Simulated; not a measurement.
Single-point calculation of C6H10O

The run: single-point calculation of C6H10O, multiplicity 3. Method and program: CCSD/6-31G*, UHF.

The geometry is that of the parent species in another charge or spin state. The geometry comes from this level: PBE0-D4/def2-TZVP.

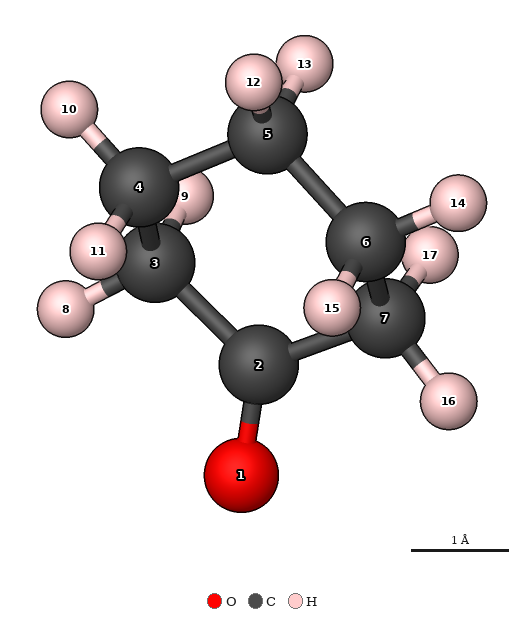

The structure as given in the input (ball-and-stick view, seen at a tilt; atoms are numbered from 1 in the order of the input). Bond lengths as drawn: C–C 1.51 to 1.53 Å, C–H 1.09 to 1.10 Å and C–O 1.21 Å.

## Summary

```csv
quantity,value
outcome,converged
total energy,−308.756661 hartree
SCF energy,−307.788898 hartree
MP2 energy,−308.677280 hartree
CCSD energy,−308.756661 hartree
correlation energy,−0.967763 hartree
basis functions,118
T1 diagnostic,0.021
⟨S²⟩,2.017
SCF solution under orbital rotations,stable
hardware,"1 thread of AMD EPYC (Zen 3), 32 GiB of memory available, shared host"
wall time,5.4 min
peak memory,2.8 GiB
```

## Input
```yaml
crystal:
  periodic: [false, false, false]
  atoms:
    - {symbol: O, position_ang: [-0.688980, -1.981580, 1.698320]}
    - {symbol: C, position_ang: [-0.265860, -0.999910, 1.139070]}
    - {symbol: C, position_ang: [1.078440, -0.974660, 0.452940]}
    - {symbol: C, position_ang: [0.976690, -0.415130, -0.966520]}
    - {symbol: C, position_ang: [0.269800, 0.931650, -0.985130]}
    - {symbol: C, position_ang: [-1.113500, 0.831050, -0.360470]}
    - {symbol: C, position_ang: [-1.044760, 0.291180, 1.068550]}
    - {symbol: H, position_ang: [1.498350, -1.981190, 0.472940]}
    - {symbol: H, position_ang: [1.734870, -0.324620, 1.046420]}
    - {symbol: H, position_ang: [1.976170, -0.334130, -1.402140]}
    - {symbol: H, position_ang: [0.421220, -1.123770, -1.591590]}
    - {symbol: H, position_ang: [0.193140, 1.302060, -2.011200]}
    - {symbol: H, position_ang: [0.868190, 1.665940, -0.431230]}
    - {symbol: H, position_ang: [-1.611020, 1.804580, -0.362010]}
    - {symbol: H, position_ang: [-1.736040, 0.162420, -0.966110]}
    - {symbol: H, position_ang: [-2.033920, 0.124730, 1.497130]}
    - {symbol: H, position_ang: [-0.522810, 1.021380, 1.701040]}
basis:
  gaussian:
    orbitals: 6-31G_st_-spherical.json
magnetization:
  spin_polarized: true
  initial_magnetization: 2
correlation:
  method: ccsd
  frozen_orbitals: {C: 1, H: 0, O: 1}
accuracy: high
scf:
  omitted_lower_state_checks: [cluster_reference, increment]
```

Launched with:
```bash
dft run job.yaml --threads 1 --pin off --max-ram 3480MiB --events-out events.jsonl --progress --plain --runs-dir runs
```

## The program's output
```
Functional definition: HF
  name "HF"
  exchange = exact_x
  correlation = 0
these checks for a lower state are left out or cut short: cluster_reference, increment
3058 factors; integrals over basis functions are off by at most 3.6e-9 eV
mean field evaluation 1: about -8368.8247 eV, gradient 2.7e1 eV
mean field evaluation 2: about -8368.8275 eV, gradient 2.7e1 eV
mean field evaluation 4: about -8374.4535 eV, gradient 5.2e0 eV
mean field evaluation 8: about -8375.3599 eV, gradient 3.7e-1 eV
mean field evaluation 16: about -8375.3626 eV, gradient 2.7e-8 eV
mean field -8375.36258440 eV, -307.7888979520 hartree, gradient 2.7e-8 eV, S^2 2.016654; 3 other end points of the search recorded, 0 dependent functions left out
7 core orbitals not correlated: weight in the atoms' cores, before any rotation towards them, 1.000 or more for the frozen orbitals, at most 0.000 for the correlated occupied ones
reference -8375.36258440 eV, -307.7888979520 hartree; 21, 19 occupied and 90, 92 virtual orbitals, 3058 factors
second order -24.17410078 eV of doubles, -0.00000000 eV of singles
cycle   1  -25.38484506 eV  change    -1.2e0 eV  update   1.2e-1
cycle   2  -26.13899646 eV  change   -7.5e-1 eV  update   3.9e-2
cycle   3  -26.30169092 eV  change   -1.6e-1 eV  update   2.6e-2
cycle   4  -26.32514525 eV  change   -2.3e-2 eV  update   1.5e-2
cycle   5  -26.33085805 eV  change   -5.7e-3 eV  update   7.9e-3
cycle   6  -26.33358751 eV  change   -2.7e-3 eV  update   2.8e-3
cycle   7  -26.33372072 eV  change   -1.3e-4 eV  update   1.1e-3
cycle   8  -26.33408326 eV  change   -3.6e-4 eV  update   4.9e-4
cycle   9  -26.33417865 eV  change   -9.5e-5 eV  update   2.6e-4
cycle  10  -26.33408879 eV  change    9.0e-5 eV  update   9.2e-5
cycle  11  -26.33415964 eV  change   -7.1e-5 eV  update   4.9e-5
cycle  12  -26.33417517 eV  change   -1.6e-5 eV  update   1.4e-5
cycle  13  -26.33418232 eV  change   -7.1e-6 eV  update   6.5e-6
cycle  14  -26.33418222 eV  change    9.7e-8 eV  update   2.2e-6
cycle  15  -26.33417967 eV  change    2.5e-6 eV  update   1.0e-6
cycle  16  -26.33417964 eV  change    3.7e-8 eV  update   4.8e-7
cycle  17  -26.33417977 eV  change   -1.3e-7 eV  update   2.3e-7
cycle  18  -26.33417989 eV  change   -1.2e-7 eV  update   1.1e-7
cycle  19  -26.33417992 eV  change   -3.4e-8 eV  update   5.8e-8
cycle  20  -26.33417992 eV  change    5.4e-9 eV  update   3.7e-8
cycle  21  -26.33418011 eV  change   -1.9e-7 eV  update   1.1e-7
cycle  22  -26.33418012 eV  change   -1.1e-8 eV  update   2.5e-8
cycle  23  -26.33418011 eV  change    4.8e-9 eV  update   7.3e-9
cycle  24  -26.33418011 eV  change    2.7e-9 eV  update   3.0e-9
Total energy: -8401.69676451 eV, -308.7566612211 hartree
Checks for a lower state left out: cluster_reference, increment
```
